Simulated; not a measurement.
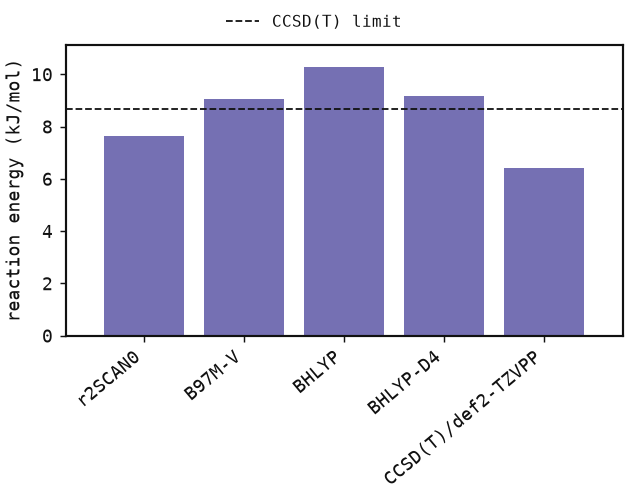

Electronic reaction energy of GeN₂H₄Cl₂ ([NH2][Ge]([NH2])([Cl])[Cl]) + GeClF ([F][Ge][Cl]) [singlet] → GeNH₂Cl₃ ([NH2][Ge]([Cl])([Cl])[Cl]) + GeNH₂F ([NH2][Ge][F]) [singlet] (SMILES in brackets) at several levels (functionals in def2-TZVPP unless a basis is named), isolated molecules at PBE0-D4 triple-zeta geometries, minima by their frequencies, no zero-point or thermal terms. The line is frozen-core CCSD(T) at the basis limit (MP2 extrapolated from triple and quadruple zeta, plus CCSD(T) less MP2 in a smaller set). No dispersion term is added to r2SCAN0 and BHLYP. The distance of CCSD(T)/def2-TZVPP to the limit includes basis error.

### What range do the values span, the line included?

From 6.4 kJ/mol (CCSD(T)/def2-TZVPP) to 10.3 kJ/mol (BHLYP).

### What do zero-point energy and temperature add?

Zero-point change −1.4 kJ/mol; at 298.15 K and 1 bar the CCSD(T) limit plus thermal terms gives an enthalpy of reaction of 7.5 and a free energy of 5.9 kJ/mol (harmonic PBE0-D4 modes, ideal gas).

Caveats: no scalar relativity up to krypton; outer-core shells are correlated without core-valence functions, which makes the correlated values less sure.
